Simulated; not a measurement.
# La on Cu(100): change of the work function, part 3 of 4

Aim: the work function of Cu(100) at several coverages of La (hollow site), and the dipole that each adsorbate carries.

Plane-wave DFT, PBE, built-in PAW.

So far, work function, upper face (eV): step 2 (the clean slab) 4.57; step 3 (37 atoms, coverage 0.111 ML, cell 3x3) 2.40.

### 4. Adsorbate added, k-mesh 6×6×1, coverage 0.25 ML

System of this step: La/Cu(100). The cell holds 17 atoms: 16 Cu and 1 La. Its edges and angles: a = 5.105 Å, b = 5.105 Å, c = 26.407 Å, α = 90.0°, β = 90.0°, γ = 90.0°. Vacuum lies along c.

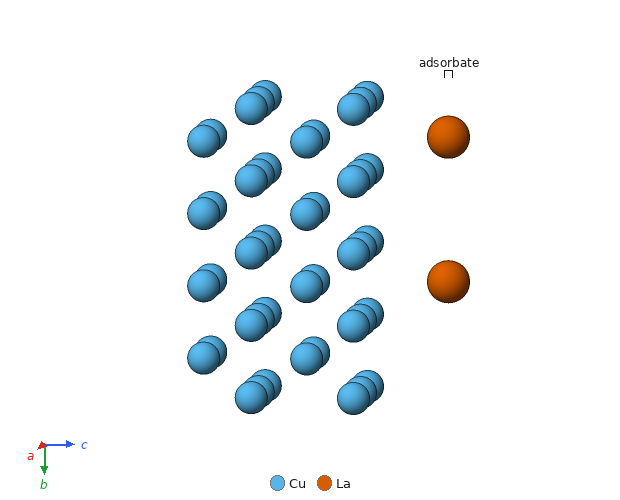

The cell of this step (copper blue, lanthanum orange). 1×2×1 cells are drawn. Some periodic images of atoms are drawn too.

Another coverage, to see how the dipoles act on each other as their distance changes.

The input, input.yaml:

```yaml
crystal:
  lattice:
    - [5.1053109602, 0.0, 0.0]
    - [0.0, 5.1053109602, 0.0]
    - [0.0, 0.0, 26.4069398202]
  atoms:
    - { symbol: Cu, position: [0.25, 0.25, 0.340819499] }
    - { symbol: Cu, position: [0.0, 0.0, 0.409172743] }
    - { symbol: Cu, position: [0.25, 0.25, 0.4787124146] }
    - { symbol: Cu, position: [0.0, 0.0, 0.5459916804] }
    - { symbol: Cu, position: [0.25, 0.75, 0.340819499] }
    - { symbol: Cu, position: [0.0, 0.5, 0.409172743] }
    - { symbol: Cu, position: [0.25, 0.75, 0.4787124146] }
    - { symbol: Cu, position: [0.0, 0.5, 0.5459916804] }
    - { symbol: Cu, position: [0.75, 0.25, 0.340819499] }
    - { symbol: Cu, position: [0.5, 0.0, 0.409172743] }
    - { symbol: Cu, position: [0.75, 0.25, 0.4787124146] }
    - { symbol: Cu, position: [0.5, 0.0, 0.5459916804] }
    - { symbol: Cu, position: [0.75, 0.75, 0.340819499] }
    - { symbol: Cu, position: [0.5, 0.5, 0.409172743] }
    - { symbol: Cu, position: [0.75, 0.75, 0.4787124146] }
    - { symbol: Cu, position: [0.5, 0.5, 0.5459916804] }
    - { symbol: La, position: [0.25, 0.25, 0.659180501] }
kpoints:
  mp_grid: { grid: [6, 6, 1] }
hamiltonian:
  xc: pbe
scf:
  occupations: { method: fermi_dirac, width: 0.1 }
  convergence: { dr2_threshold: 1.0e-08 }
efield:
  axis: 3
  dipole_correction: true
  ramp_position: 0.97
  ramp_width: 0.06
relax:
  f_tol: 0.02
  max_steps: 60
  constraints: [{ sites: [0, 1, 4, 5, 8, 9, 12, 13] }]
output:
  dos: { projected: true, e_range: [-8, 4] }
  write_potential: true
  write_density: true
  volumetric_format: npy
  elf: true
```

Run with:

```console
$ dft run input.yaml --threads 4 --pin off --max-ram 16384MiB --backend cpu --events-out ev --progress --plain --runs-dir out
```

Numbers of over 12 decimals in the logs are rounded to 6 here.

The program printed:

```text
La: projections on atomic orbitals take those of the free atom [Kr 4d10] 4f0 5s2 5p6 5d1 6s2, of charge +0.00 (hamiltonian.pseudopotentials.projection_atoms); the dataset's partial waves leave at most 1.9e-5 of an orbital's norm unspanned inside its sphere
[...]
Crystal: 17 atoms, lattice volume = 688.276 Å³
Basis set: ecut = 420 eV, 13409 PW (Γ), exchange–correlation on 72×72×360 points (8 copies of the dense FFT grid, shifted against one another)
Bands: 189, of which v1, the nominal top of the filled ones, is band 158 counted from 1 (157 counted from 0)
Symmetry: 8 space group operations
[...]
k-points: 10 of 36
[...]
SCF iter   1: F=—  HF=-112247.511508 eV  |F-HF|=—  |Δ(HF+E_count)|=         —  Δρ=2.24e-2  dr2=2.30e1  ethr=1.77e-3  p=0.332 e·Å  D=8.74e-2 V/Å  ΔV_dip=-2.31 eV  dr2_dipole=9.12e0  V_vac-E_F(+/−)=2.40/4.71 eV  ⟨swp⟩=8.8  Hψ=7794  notcnv=0  defer=28
[...]
SCF iter  15: F=-112247.281557 eV  HF=-112247.281557 eV  |F-HF|=3.61e-8  |Δ(HF+E_count)|=   2.27e-7  Δρ=9.75e-7  dr2=9.73e-9  ethr=3.17e-12  p=0.252 e·Å  D=6.62e-2 V/Å  ΔV_dip=-1.75 eV  dr2_dipole=1.46e-9  V_vac-E_F(+/−)=2.82/4.57 eV  ⟨swp⟩=17.8  Hψ=15790  notcnv=0
SCF 1 converged in 15 iterations: F = -112247.281557 eV  dr2 = 9.73e-9
[...]
relax step   1: F+E_penalty+E_count = -112247.28155692 eV  Δ(F+E_penalty+E_count) = +0.000e0 eV  max|allowed force component| = 1.759e0 eV/Å  Δτ_max = 0.0000 Å  (15 SCF iters, accepted)
[...]
SCF iter  14: F=-112247.672815 eV  HF=-112247.672815 eV  |F-HF|=3.46e-8  |Δ(HF+E_count)|=   6.59e-8  Δρ=8.52e-7  dr2=6.10e-9  ethr=3.17e-12  p=0.257 e·Å  D=6.75e-2 V/Å  ΔV_dip=-1.78 eV  dr2_dipole=1.07e-10  V_vac-E_F(+/−)=2.78/4.56 eV  ⟨swp⟩=12.1  Hψ=14406  notcnv=0
SCF 2 converged in 14 iterations: F = -112247.672815 eV  dr2 = 6.10e-9
relax step   2: F+E_penalty+E_count = -112247.67281543 eV  Δ(F+E_penalty+E_count) = -3.913e-1 eV  max|allowed force component| = 1.736e0 eV/Å  Δτ_max = 0.1993 Å  (14 SCF iters, accepted)
SCF iter   1: F=—  HF=-112248.088357 eV  |F-HF|=—  |Δ(HF+E_count)|=         —  Δρ=3.69e-3  dr2=1.62e-1  ethr=6.05e-4  p=0.257 e·Å  D=6.75e-2 V/Å  ΔV_dip=-1.78 eV  dr2_dipole=2.06e-2  V_vac-E_F(+/−)=2.78/4.56 eV  ⟨swp⟩=5.6  Hψ=4560  notcnv=0  defer=57
[...]
SCF iter  14: F=-112248.060575 eV  HF=-112248.060575 eV  |F-HF|=4.17e-8  |Δ(HF+E_count)|=   2.86e-8  Δρ=1.16e-6  dr2=9.48e-9  ethr=3.17e-12  p=0.267 e·Å  D=7.02e-2 V/Å  ΔV_dip=-1.85 eV  dr2_dipole=3.85e-11  V_vac-E_F(+/−)=2.69/4.55 eV  ⟨swp⟩=12.1  Hψ=14654  notcnv=0
SCF 3 converged in 14 iterations: F = -112248.060575 eV  dr2 = 9.48e-9
relax step   3: F+E_penalty+E_count = -112248.06057529 eV  Δ(F+E_penalty+E_count) = -3.878e-1 eV  max|allowed force component| = 1.432e0 eV/Å  Δτ_max = 0.1961 Å  (14 SCF iters, accepted)
[...]
relax step   4: F+E_penalty+E_count = -112248.30569700 eV  Δ(F+E_penalty+E_count) = -2.451e-1 eV  max|allowed force component| = 7.113e-1 eV/Å  Δτ_max = 0.1993 Å  (14 SCF iters, accepted)
[...]
relax step   5: F+E_penalty+E_count = -112248.37309872 eV  Δ(F+E_penalty+E_count) = -6.740e-2 eV  max|allowed force component| = 2.104e-1 eV/Å  Δτ_max = 0.1946 Å  (13 SCF iters, accepted)
[...]
relax step   6: F+E_penalty+E_count = -112248.38255517 eV  Δ(F+E_penalty+E_count) = -9.456e-3 eV  max|allowed force component| = 8.751e-2 eV/Å  Δτ_max = 0.0562 Å  (13 SCF iters, accepted)
SCF iter   1: F=—  HF=-112248.385376 eV  |F-HF|=—  |Δ(HF+E_count)|=         —  Δρ=8.40e-4  dr2=4.47e-3  ethr=2.02e-5  p=0.287 e·Å  D=7.54e-2 V/Å  ΔV_dip=-1.99 eV  dr2_dipole=5.69e-4  V_vac-E_F(+/−)=2.54/4.54 eV  ⟨swp⟩=3.1  Hψ=3497  notcnv=0  defer=73
[...]
SCF iter  11: F=-112248.384288 eV  HF=-112248.384288 eV  |F-HF|=7.93e-9  |Δ(HF+E_count)|=   1.09e-8  Δρ=5.94e-7  dr2=2.36e-9  ethr=3.17e-12  p=0.287 e·Å  D=7.55e-2 V/Å  ΔV_dip=-1.99 eV  dr2_dipole=1.72e-10  V_vac-E_F(+/−)=2.54/4.54 eV  ⟨swp⟩=9.0  Hψ=12019  notcnv=0
SCF 7 converged in 11 iterations: F = -112248.384288 eV  dr2 = 2.36e-9
relax step   7: F+E_penalty+E_count = -112248.38428799 eV  Δ(F+E_penalty+E_count) = -1.733e-3 eV  max|allowed force component| = 1.547e-3 eV/Å  Δτ_max = 0.0182 Å  (11 SCF iters, accepted)
[...]
SCF converged after 11 iterations
Free energy (F): -112248.384288 eV
[...]
Internal energy: -112248.129022 eV  (E = F + TS)
E sigma→0 (E₀):  -112248.256655 eV
Entropy (-TS):   -0.255266 eV (-15.016 meV/atom)
Fermi energy:    2.951235 eV
Dipole field:    D = 0.075508 V/Å  (p = 0.287205 e·Å, saw-weighted, corrected)
Work function:   Φ+ = 2.5413 eV   Φ− = 4.5352 eV
[...]
--- Forces (eV/Å), atoms counted from 1 ---
  atom   1  Cu    -0.00000000     0.00000000     0.09876992
  atom   2  Cu     0.05754854     0.05754854    -0.11052882
  atom   3  Cu     0.00000000     0.00000000    -0.00122028
  atom   4  Cu     0.00067825     0.00067825    -0.00052704
  atom   5  Cu    -0.00000000     0.00000000     0.12906744
  atom   6  Cu     0.05754854    -0.05754854    -0.11052882
  atom   7  Cu    -0.00000000     0.00000000    -0.00106698
  atom   8  Cu     0.00067825    -0.00067825    -0.00052704
  atom   9  Cu     0.00000000     0.00000000     0.12906744
  atom  10  Cu    -0.05754854     0.05754854    -0.11052882
  atom  11  Cu     0.00000000     0.00000000    -0.00106698
  atom  12  Cu    -0.00067825     0.00067825    -0.00052704
  atom  13  Cu     0.00000000     0.00000000     0.09093950
  atom  14  Cu    -0.05754854    -0.05754854    -0.11052882
  atom  15  Cu    -0.00000000     0.00000000     0.00129141
  atom  16  Cu    -0.00067825    -0.00067825    -0.00052704
  atom  17  La    -0.00000000     0.00000000    -0.00154716
  max |Σ_I F_I| component: 1.09e-5 eV/Å
--- Band table (eV; the first three rows and the last of 10) ---
  k-point 0: bands = [... 154 lower, 2.4105, 2.4105, 2.7015, 2.7045, 2.9380, 2.9380, 3.0932, 3.5647, ... 27 higher]
  k-point 1: bands = [... 154 lower, 2.4306, 2.6619, 2.6757, 2.8621, 3.1950, 3.2130, 3.5483, 3.6092, ... 27 higher]
  k-point 2: bands = [... 154 lower, 2.5126, 2.9260, 3.0359, 3.2388, 3.3682, 3.6223, 3.6340, 3.7111, ... 27 higher]
  k-point 9: bands = [... 154 lower, 1.6224, 1.7202, 2.4811, 2.7975, 2.7975, 3.0438, 3.6470, 3.7205, ... 27 higher]
--- Relaxed structure (7 steps of the walk, 7 accepted, 0 SCFs on fresh bases) ---
  F+E_penalty+E_count = -112248.38428799 eV   max|allowed force component| = 1.547e-3 eV/Å
  atoms:
    - { symbol: Cu, position: [0.25, 0.25, 0.340819499] }
    - { symbol: Cu, position: [0.0, 0.0, 0.409172743] }
    - { symbol: Cu, position: [0.25, 0.25, 0.479629] }
    - { symbol: Cu, position: [-0.00540618, -0.00540618, 0.547886] }
    - { symbol: Cu, position: [0.25, 0.75, 0.340819499] }
    - { symbol: Cu, position: [0.0, 0.5, 0.409172743] }
    - { symbol: Cu, position: [0.25, 0.75, 0.478616] }
    - { symbol: Cu, position: [-0.00540618, 0.505406, 0.547886] }
    - { symbol: Cu, position: [0.75, 0.25, 0.340819499] }
    - { symbol: Cu, position: [0.5, 0.0, 0.409172743] }
    - { symbol: Cu, position: [0.75, 0.25, 0.478616] }
    - { symbol: Cu, position: [0.505406, -0.00540618, 0.547886] }
    - { symbol: Cu, position: [0.75, 0.75, 0.340819499] }
    - { symbol: Cu, position: [0.5, 0.5, 0.409172743] }
    - { symbol: Cu, position: [0.75, 0.75, 0.476932] }
    - { symbol: Cu, position: [0.505406, 0.505406, 0.547886] }
    - { symbol: La, position: [0.25, 0.25, 0.628899] }
```

Run time: 7.7 min. Hardware: 4 threads of Arm Neoverse V1, shared host; peak memory 3.3 GiB; 30 min of CPU time.

Relaxation path:

```
step  energy less that of the first step (eV)  largest force component (eV/Å)
   1                                   0.0000                          1.7588
   2                                  -0.3913                          1.7357
   3                                  -0.7790                          1.4324
   4                                  -1.0241                          0.7113
   5                                  -1.0915                          0.2104
   6                                  -1.1010                          0.0875
   7                                  -1.1027                          0.0015
```

The run keeps the 8 symmetry operations that it works with, so distortions that break them were not tested.

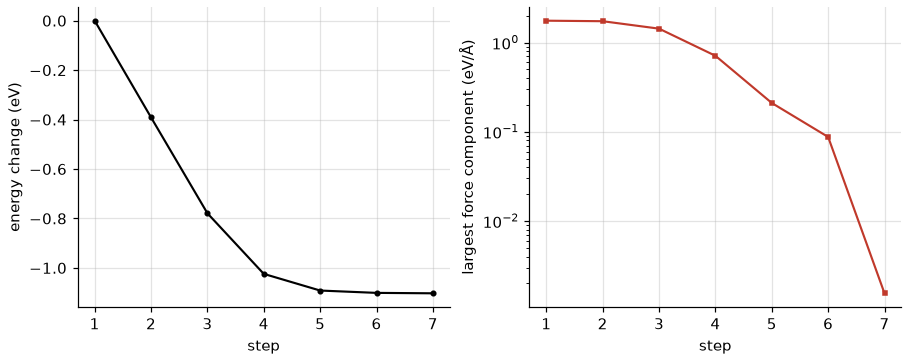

Energy and largest force along the relaxation.

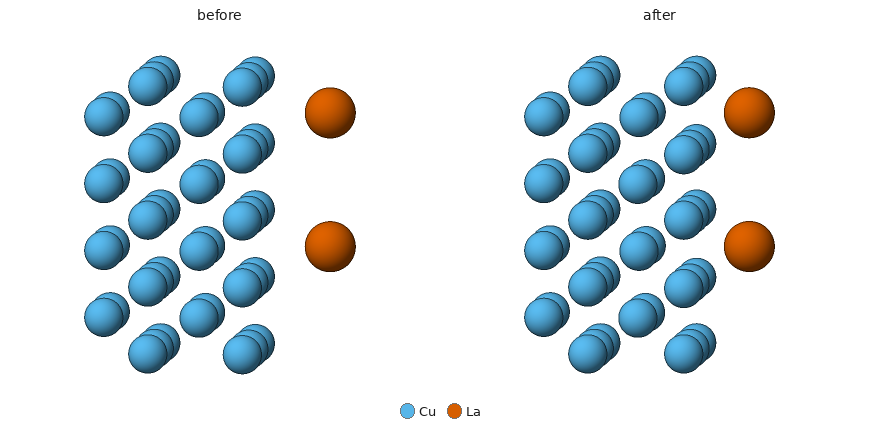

Before and after, at one scale.

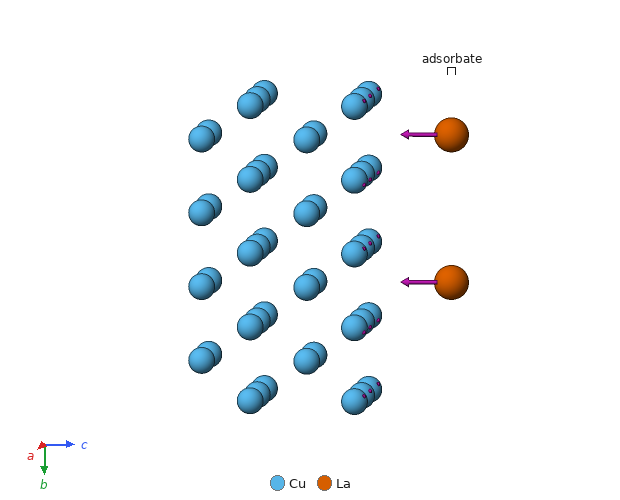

Displacements in the relaxation, exaggerated; the longest in the cell stands for 0.80 Å. 1×2×1 cells are drawn. Some periodic images of atoms are drawn too.

The atoms that moved most (Å):

| atom | dx | dy | dz | length |
| --- | --- | --- | --- | --- |
| La17 | 0.000 | 0.000 | -0.800 | 0.800 |
| Cu16 | 0.028 | 0.028 | 0.050 | 0.063 |
| Cu12 | 0.028 | -0.028 | 0.050 | 0.063 |
| Cu8 | -0.028 | 0.028 | 0.050 | 0.063 |
| Cu4 | -0.028 | -0.028 | 0.050 | 0.063 |
| Cu15 | 0.000 | 0.000 | -0.047 | 0.047 |
| Cu3 | 0.000 | 0.000 | 0.024 | 0.024 |

The relaxed structure:

```
Cu La
1.0
     5.10531    0.00000    0.00000
     0.00000    5.10531    0.00000
     0.00000    0.00000   26.40694
Cu La
16 1
Direct
  0.25000 0.25000 0.34082
  0.00000 0.00000 0.40917
  0.25000 0.25000 0.47963
  0.99459 0.99459 0.54789
  0.25000 0.75000 0.34082
  0.00000 0.50000 0.40917
  0.25000 0.75000 0.47862
  0.99459 0.50541 0.54789
  0.75000 0.25000 0.34082
  0.50000 0.00000 0.40917
  0.75000 0.25000 0.47862
  0.50541 0.99459 0.54789
  0.75000 0.75000 0.34082
  0.50000 0.50000 0.40917
  0.75000 0.75000 0.47693
  0.50541 0.50541 0.54789
  0.25000 0.25000 0.62890
```

This step gave:

```
energy at zero smearing        : -112248.2567 eV
work function, upper face      : 2.541 eV
work function, lower face      : 4.535 eV
dipole along the normal        : 0.2872 e·Å
step between the vacuum levels : -1.994 eV
```

Running mean over 1.805 Å of the planar mean; the ramp of the sawtooth is left out. Table of electron's electrostatic potential energy less the Fermi level by z:

```csv
z (Å),electron's electrostatic potential energy less the Fermi level (eV)
4,4.53
6,4.50
8,-1.45
10,-8.72
12,-8.58
14,-8.65
16,-2.58
18,0.246
20,2.44
22,2.54
```

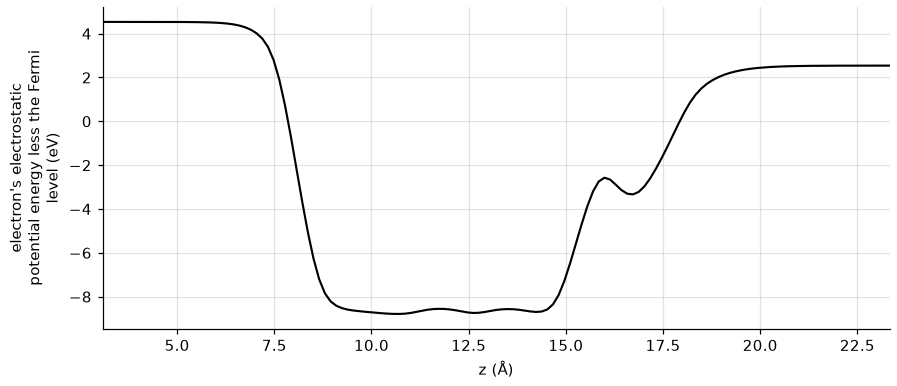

Electron's electrostatic potential energy less the Fermi level, plotted against z.

[end of part 3 of 4]

[Logs are printed without paths, hosts, clocks, repeated set-up lines and the standing remarks that a program may print on its own settings, such as how far it seeks lower states.]

[Hosts, paths, dates, database ids (printed as entryN), source tags and the programs' standing remarks are cut or masked in the printed files.]

[Maps of the electrostatic potential energy from the program leave out the sawtooth potential of an applied field or a dipole correction, so their vacuum need not be flat; planar profiles and work functions include it.]
